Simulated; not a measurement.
System: C3H4ClF (SMILES C/C(F)=C/Cl).

Input file:

```
crystal:
  periodic: [false, false, false]
  atoms:
    - {symbol: C, position_ang: [-1.319720, 0.599958, -0.251711]}
    - {symbol: C, position_ang: [-0.681336, 1.924041, -0.543687]}
    - {symbol: C, position_ang: [-0.001708, 2.247079, -1.663194]}
    - {symbol: Cl, position_ang: [0.714935, 3.818335, -1.927488]}
    - {symbol: F, position_ang: [-0.839906, 2.832462, 0.449840]}
    - {symbol: H, position_ang: [-2.410247, 0.724421, -0.082479]}
    - {symbol: H, position_ang: [-1.168012, -0.110006, -1.085461]}
    - {symbol: H, position_ang: [-0.893085, 0.159778, 0.674366]}
    - {symbol: H, position_ang: [0.135587, 1.523935, -2.476157]}
basis:
  gaussian: {orbitals: def2-TZVPD}
hamiltonian: {xc: {name: PBE0}}
output: {forces: true, orbitals: {seedname: orbitals}}
```

Launched as:

```sh
dft run input.yaml --threads 2 --pin off --max-ram 4350MiB --events-out events.jsonl --progress --plain --runs-dir runs
```

Geometry: BLYP-D3(BJ)/def2-SVP.

These are results of an electronic-structure code, isolated molecule in a Gaussian basis; Kohn-Sham density functional theory, functional PBE0, not measurements.

**Predict the electron density and electron localisation function between the atoms.**

C–C (1.35 Å): ρ is about 2.3 e/Å³ halfway; the ELF peaks at about 0.95 between the atoms (localised, covalent bonding).
C–F (1.36 Å): ρ at the midpoint is about 2.2 e/Å³, with its minimum of 1.8 e/Å³ about 0.5 Å from C; the ELF peaks at about 0.85 between the atoms; a polar covalent bond.
C–Cl (1.75 Å): the density is about 1.4 e/Å³ at the midpoint; the ELF peaks at about 0.90 between the atoms: a shared electron pair.
C–H (1.10 Å): ρ is about 2 e/Å³ halfway; the ELF climbs to about 1 towards the hydrogen, as it does in any bond to H; an ordinary covalent bond to hydrogen.

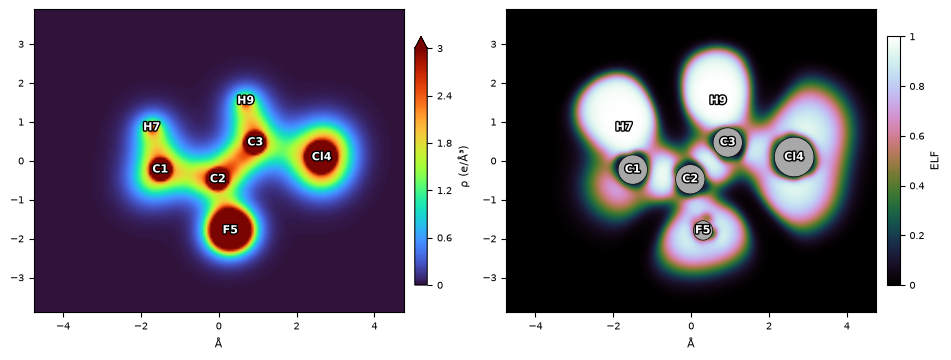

Computed electron density and electron localisation function on the plane of atoms C2, C3 and Cl4, in this order. Grey discs cover the atomic cores in the ELF map. 

Timing: the run behind this (9 atoms in its input) took 7.5 s (wall time) on 2 threads of Arm Neoverse V2. The host was shared, so the time is rough. The program was a development build.
